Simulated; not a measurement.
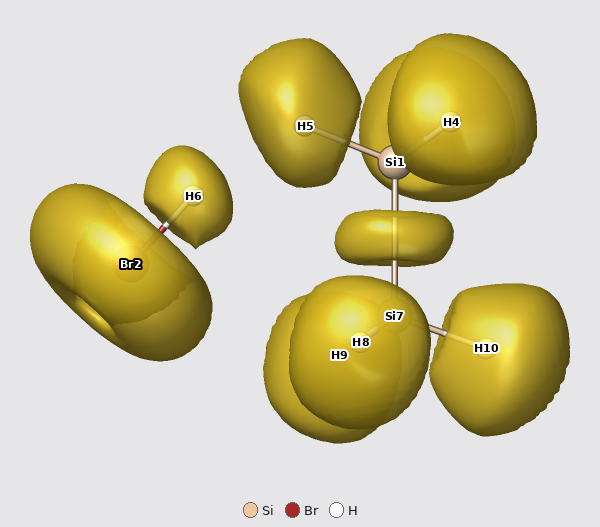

The picture shows: H₆Si₂···HBr. Isosurface of the ELF at 0.75 (yellow), seen across its widest extent. Core shells and regions of very low density are left out.

The product side of a reaction path; geometry: PBE0-D4/def2-TZVP.

These are results of RKS PBE0-D4/def2-TZVPP, not measurements.

```xyz
10

Si   -0.9989    0.9070   -0.0269
Br   -0.1314   -3.3605    0.1986
H    -1.4277    1.6028   -1.2689
H    -1.3659    1.7417    1.1475
H    -1.7750   -0.3653    0.0661
H    -1.0024   -2.2343    0.1553
Si    1.3030    0.4860   -0.0618
H     1.7178   -0.2102    1.1835
H     1.6557   -0.3505   -1.2379
H     2.0249    1.7835   -0.1555
```

Describe the localisation domains.

Answer. The surface consists of one region between bonded Si–Si atoms (shared pairs), seven regions around hydrogen nuclei and one ring or bowl of non-bonding electrons around Br.

Values along some short contacts:
H5···H6 (2.02 Å): the ELF dips to about 0.05 between them. Si–Si (2.34 Å): the ELF peaks at about 1 between the atoms, as expected for a shared electron pair.

Cost: a run of the PBE0-D4/def2-TZVPP calculation behind this (10 atoms in its input) took 2.7 s of wall time on 4 threads of Arm Neoverse V2. Command: `dft run in.yaml --threads 4 --pin off --events-out ev --progress --plain --max-ram 9574MiB`. The host was shared, so the time is rough. The program was a development build.
